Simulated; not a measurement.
# MnSe2: from a guess to a relaxed structure, part 2 of 2

The task: take a trial cell of MnSe2 to zero force and stress.

DFT PBE, scalar-relativistic, plane waves, PAW. The steps go on from the part before.

### Step 4. Coarse relaxation, continued

The end of the coarse run is made exact in the group found at a tolerance of 0.06 Å and reduced to its primitive cell.

input.yaml reads:

```yaml
crystal:
  lattice:
    - [0.0, 3.1392136632, 3.1392136632]
    - [3.1392136632, 0.0, 3.1392136632]
    - [3.1392136632, 3.1392136632, 0.0]
  atoms:
    - { symbol: Mn, position: [0.5, 0.5, 0.5], spin: 3.93 }
    - { symbol: Se, position: [0.25, 0.25, 0.25], spin: -0.22 }
    - { symbol: Se, position: [0.75, 0.75, 0.75], spin: -0.22 }
basis:
  ecutwfc: 420
kpoints:
  mp_grid: { grid: [6, 6, 6] }
hamiltonian:
  xc: pbe
scf:
  occupations: { method: gaussian, width: 0.1 }
  lower_state_search: "off"
output:
  forces: true
  stress: true
  eigenvalues: true
  populations: true
magnetization:
  spin_polarized: true
relax:
  adjacent_minimum: "off"
  f_tol: 0.04
  max_steps: 70
  cell: { stress_tol: 0.4 }
```

On the command line:

```sh
$ dft run input.yaml --threads 1 --pin off --max-ram 2048MiB --backend cpu --events-out ev --progress --plain --runs-dir out
```

The log of the run, shortened:

```text
Warning: RAYON_NUM_THREADS=1 ignored (pool sized by the plan → 1); use --threads N
[...]
Pseudopotentials: kind: paw
Pseudopotential: Mn, paw, valence charge 15, recommended cutoff 420 eV (normal), Mn.paw
Pseudopotential: Se, paw, valence charge 16, recommended cutoff 420 eV (normal), Se.paw
Functional definition: PBE
[...]
Crystal: 3 atoms, lattice volume = 61.872 Å³
Basis set: ecut = 420 eV, 1243 PW (Γ), exchange–correlation on 60×60×60 points (8 copies of the dense FFT grid, shifted against one another)
Bands: 31, of which v1, the nominal top of the filled ones, is band 24 counted from 1 (23 counted from 0)
Symmetry: 48 space group operations
Space group: Fm-3m (ITA 225), of the structure as read, at distance tolerance 4.0e-5 Å
Magnetic group: BNS 225.116 (UNI 1618), of the structure as read, at distance tolerance 4.0e-5 Å
k-points: 16 of 216
[...]
Starting moments: Σ|m| = 4.37 μB on 3 of 3 sites
[...]
  atom   3  Se     0.00000000     0.00000000     0.00000000
[...]
--- Stress (GPa, compression-positive) ---
        0.060313      -0.000000       0.000000
       -0.000000       0.060313       0.000000
       -0.000000      -0.000000       0.060313
  P = ⅓ Tr σ = 0.0603 GPa (0.603 kbar)
--- Band table (eV; the first three rows and the last of 32) ---
[...]
--- Relaxed structure (1 steps of the walk, 1 accepted, 1 SCFs on fresh bases) ---
  F+E_penalty+E_count = -14837.32962288 eV   max|allowed force component| = 7.710e-18 eV/Å   (the final SCF, on the basis selected at the relaxed cell)
  cell:  # Å, volume = 61.8718 Å³
    - [0.0, 3.1392136632, 3.1392136632]
    - [3.1392136632, 0.0, 3.1392136632]
    - [3.1392136632, 3.1392136632, 0.0]
  atoms:
    - { symbol: Mn, position: [0.5, 0.5, 0.5] }
    - { symbol: Se, position: [0.25, 0.25, 0.25] }
    - { symbol: Se, position: [0.75, 0.75, 0.75] }
--- Löwdin populations: 3 sites ---
  site symbol       q [e]    m [muB]
     0     Mn     14.1072     3.8595
     1     Se     16.3520    -0.2636
     2     Se     16.3520    -0.2636
  spilling = 0.004019 (of n_electrons = 47.000000)
```

Wall time 11 s (1 thread of Arm Neoverse V1, shared host); peak memory 0.35 GiB.

The steps of the relaxation:

```csv
step,E - E(step 1) (eV/cell),largest force component (eV/Å),pressure (GPa),volume (Å³)
1,0.0000,0.0000,0.06,61.87
2,0.0000,0.0000,0.06,61.87
```

Step 1 is the start. Step 2 repeats the geometry before it on a plane-wave basis chosen anew for that cell, so its energy need not be comparable with the rows above.

Lengths and angles in the start's conventional setting:

|  | before | after | change |
| --- | --- | --- | --- |
| a (Å) | 6.278 | 6.278 | 0.0 % |
| b (Å) | 6.278 | 6.278 | 0.0 % |
| c (Å) | 6.278 | 6.278 | 0.0 % |
| volume (Å³/atom) | 20.62 | 20.62 | 0.0 % |
| shortest distance (Å) | 2.719 | 2.719 | 0.0 % |
| space group (0.01 Å) | Fm-3m | Fm-3m | same |

Forces and stress were held to the start's 48 operations: a distortion of lower symmetry was not tested.

Per atom:

```
atom  moment in the atom's sphere (μB)  Löwdin electrons
 Mn1                              3.67             14.11
 Se2                             -0.21             16.35
 Se3                             -0.21             16.35
```

The Löwdin counts miss 0.19 of the 47 electrons, which the atomic orbitals do not span, so they are no charges.

### Step 5. Relaxation on the finer mesh

The end of the coarse run is made exact in the group found at a tolerance of 0.06 Å and reduced to its primitive cell.

input.yaml reads:

```yaml
crystal:
  lattice:
    - [0.0, 3.1392136632, 3.1392136632]
    - [3.1392136632, 0.0, 3.1392136632]
    - [3.1392136632, 3.1392136632, 0.0]
  atoms:
    - { symbol: Mn, position: [0.5, 0.5, 0.5], spin: 4.04 }
    - { symbol: Se, position: [0.25, 0.25, 0.25], spin: -0.23 }
    - { symbol: Se, position: [0.75, 0.75, 0.75], spin: -0.23 }
basis:
  ecutwfc: 420
kpoints:
  mp_grid: { grid: [12, 12, 12] }
hamiltonian:
  xc: pbe
scf:
  occupations: { method: gaussian, width: 0.1 }
output:
  forces: true
  stress: true
  eigenvalues: true
  populations: true
  write_density: true
  write_potential: true
  elf: true
  volumetric_format: npy
magnetization:
  spin_polarized: true
relax:
  adjacent_minimum: "off"
  f_tol: 0.01
  max_steps: 80
  cell: { stress_tol: 0.05 }
```

On the command line:

```sh
$ dft run input.yaml --threads 1 --pin off --max-ram 2048MiB --backend cpu --events-out ev --progress --plain --runs-dir out
```

The log of the run, shortened:

```text
Warning: RAYON_NUM_THREADS=1 ignored (pool sized by the plan → 1); use --threads N
[...]
[... 4 set-up lines as earlier in the session ...]
[...]
Crystal: 3 atoms, lattice volume = 61.872 Å³
Basis set: ecut = 420 eV, 1243 PW (Γ), exchange–correlation on 60×60×60 points (8 copies of the dense FFT grid, shifted against one another)
Bands: 31, of which v1, the nominal top of the filled ones, is band 24 counted from 1 (23 counted from 0)
[... 2 set-up lines as earlier in the session ...]
Magnetic group: BNS 225.116 (UNI 1618), of the structure as read, at distance tolerance 4.0e-5 Å
k-points: 72 of 1728
[...]
Starting moments: Σ|m| = 4.5 μB on 3 of 3 sites
[...]
--- Stress (GPa, compression-positive) ---
       -0.020845       0.000000       0.000000
       -0.000000      -0.020845      -0.000000
        0.000000      -0.000000      -0.020845
  P = ⅓ Tr σ = -0.0208 GPa (-0.208 kbar)
--- Band table (eV; the first three rows and the last of 144) ---
[...]
--- Relaxed structure (1 steps of the walk, 1 accepted, 1 SCFs on fresh bases) ---
  F+E_penalty+E_count = -14837.34044376 eV   max|allowed force component| = 1.195e-17 eV/Å   (the final SCF, on the basis selected at the relaxed cell)
  cell:  # Å, volume = 61.8718 Å³
    - [0.0, 3.1392136632, 3.1392136632]
    - [3.1392136632, 0.0, 3.1392136632]
    - [3.1392136632, 3.1392136632, 0.0]
  atoms:
    - { symbol: Mn, position: [0.5, 0.5, 0.5] }
    - { symbol: Se, position: [0.25, 0.25, 0.25] }
    - { symbol: Se, position: [0.75, 0.75, 0.75] }
--- Löwdin populations: 3 sites ---
  site symbol       q [e]    m [muB]
     0     Mn     14.1087     3.8511
     1     Se     16.3513    -0.2619
     2     Se     16.3513    -0.2619
  spilling = 0.004015 (of n_electrons = 47.000000)
```

Run time: 45 s. Hardware: 1 thread of Arm Neoverse V1, shared host; peak memory 0.5 GiB.

Step by step:

| step | E - E(step 1) (eV/cell) | largest force component (eV/Å) | pressure (GPa) | volume (Å³) |
| --- | --- | --- | --- | --- |
| 1 | 0.0000 | 0.0000 | -0.02 | 61.87 |
| 2 | 0.0000 | 0.0000 | -0.02 | 61.87 |

Step 1 is the start. Step 2 repeats the geometry before it on a plane-wave basis chosen anew for that cell, so its energy need not be comparable with the rows above.

Lengths and angles in the start's conventional setting:

|  | before | after | change |
| --- | --- | --- | --- |
| a (Å) | 6.278 | 6.278 | 0.0 % |
| b (Å) | 6.278 | 6.278 | 0.0 % |
| c (Å) | 6.278 | 6.278 | 0.0 % |
| volume (Å³/atom) | 20.62 | 20.62 | 0.0 % |
| shortest distance (Å) | 2.719 | 2.719 | 0.0 % |
| space group (0.01 Å) | Fm-3m | Fm-3m | same |

Forces and stress were held to the start's 48 operations: a distortion of lower symmetry was not tested.

By site:

```
atom  moment in the atom's sphere (μB)  Löwdin electrons
 Mn1                              3.66             14.11
 Se2                             -0.21             16.35
 Se3                             -0.21             16.35
```

The Löwdin counts miss 0.19 of the 47 electrons, which the atomic orbitals do not span, so they are no charges.

Axes a, b and c in the maps are those of this run's conventional cell (a, b, c = 6.278, 6.278, 6.278 Å).

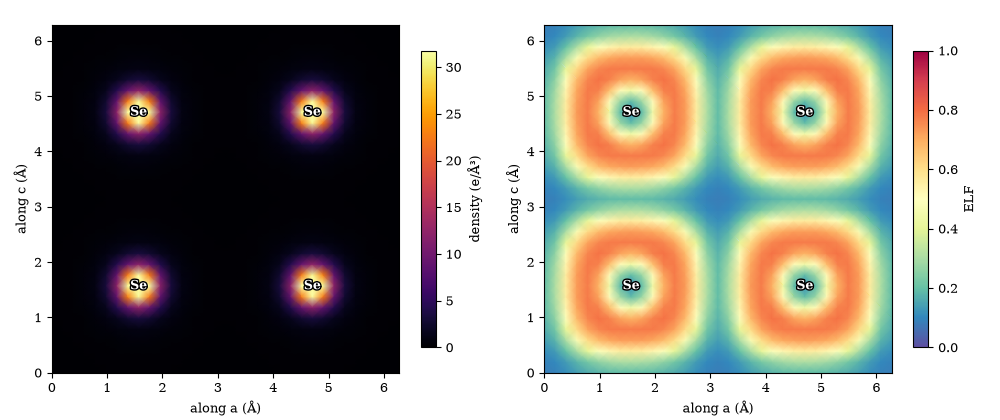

Density (left) and ELF (right) in a lattice plane of the grid's cell (edges 6.28 and 6.28 Å, at 0.250 of the third edge), which holds Se. Only atoms in the plane are labelled; the density scale stops at 31.77 e/Å³. Both are smooth fields of the valence electrons: close to the nuclei they are not physical.

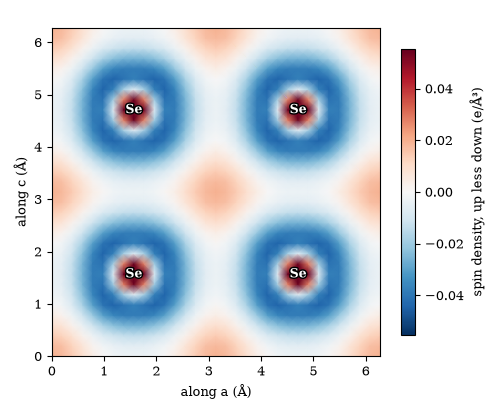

Spin density in a lattice plane of the grid's cell (edges 6.28 and 6.28 Å, at 0.250 of the third edge), which holds Se.

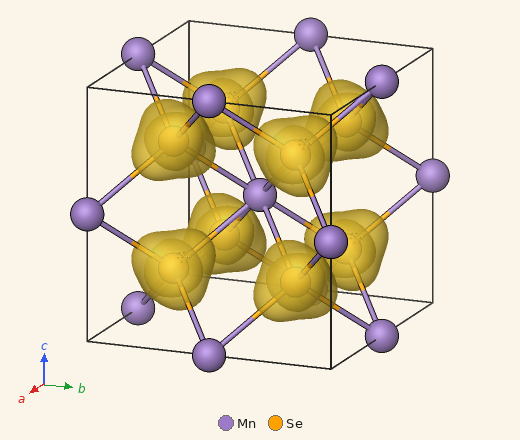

Surface of ELF = 0.76, drawn in one cell.

Outside the cores ELF peaks at 0.82 in the shell around Se, 0.8 Å from Se.

### Step 6. Summary of results

What follows sums up all 2 parts. Changes of volume or cell count from the first structure of part 1.

| quantity | value |
| --- | --- |
| symmetry at the end (tolerance 0.05 Å) | space group Fm-3m (No. 225) |
| conventional cell | a = 6.278 Å, b = 6.278 Å, c = 6.278 Å, α = 90.00°, β = 90.00°, γ = 90.00° |
| volume | 20.62 Å³/atom |
| energy over the elements | -0.11 eV/atom |
| gap on the mesh | none (metal) |
| total moment | 3.36 μB/cell |

The space group Fm-3m (No. 225) is kept, and the volume per atom shrinks by 20.3 % from the first guess. A negative formation energy is needed for stability but isn't enough; other structures and compounds were not set against it here. No finished test with a distortion of lower symmetry is shown, so the end may be a saddle point. With one magnetic atom in the cell only ferromagnetic order fits, and no U was applied, so an antiferromagnetic state was not tested. Without a U such compounds often come out metallic though many are antiferromagnetic insulators. Other magnetic orders were not searched.
